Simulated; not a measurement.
# The band structure of blue phosphorene bilayer in an electric field

Blue phosphorene bilayer, with a = 3.257 Å in the plane. Calculated with the PBE functional (a plane-wave cutoff of 420 eV and 18 × 18 × 1 k-points). The field stands at right angles to the layer. Each panel has its zero at its own valence-band top.

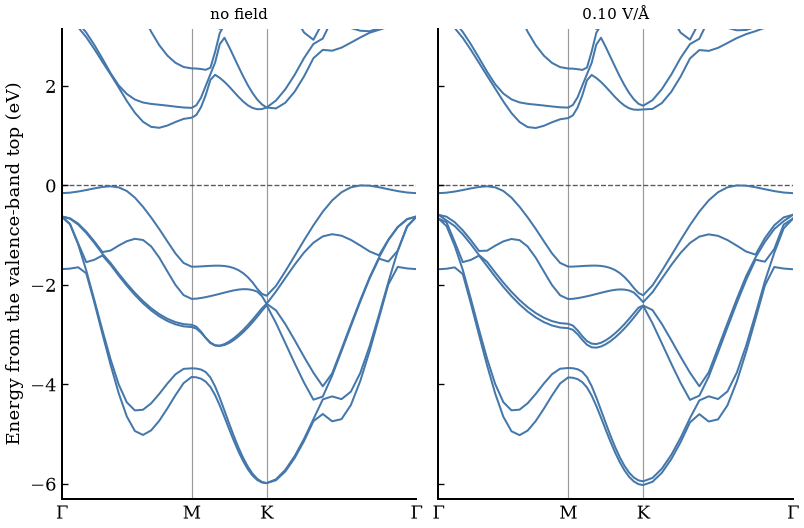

| field | gap on the path (eV) | smallest vertical gap (eV) | valence top | conduction bottom |
| --- | --- | --- | --- | --- |
| no field | 1.16 | 1.71 | between Γ and K (about 37 % of the way from Γ) | between M and Γ (about 25 % of the way from M) |
| 0.10 V/Å | 1.15 | 1.70 | between Γ and K (about 37 % of the way from Γ) | between M and Γ (about 25 % of the way from M) |

The gap on this path changes by less than 0.01 eV. Gaps from PBE tend to fall short of measured ones, often by a third or more.

Run times and hardware (PBE-D3(BJ), P, 4 atoms, k-mesh 18×18×1, cutoff 420 eV), all on 2 threads of Intel Xeon 6975P-C (Granite Rapids), shared host:

| run | wall time |
| --- | --- |
| SCF, bands and DOS | 42 s |
| SCF and bands (altered settings) | 12 s |
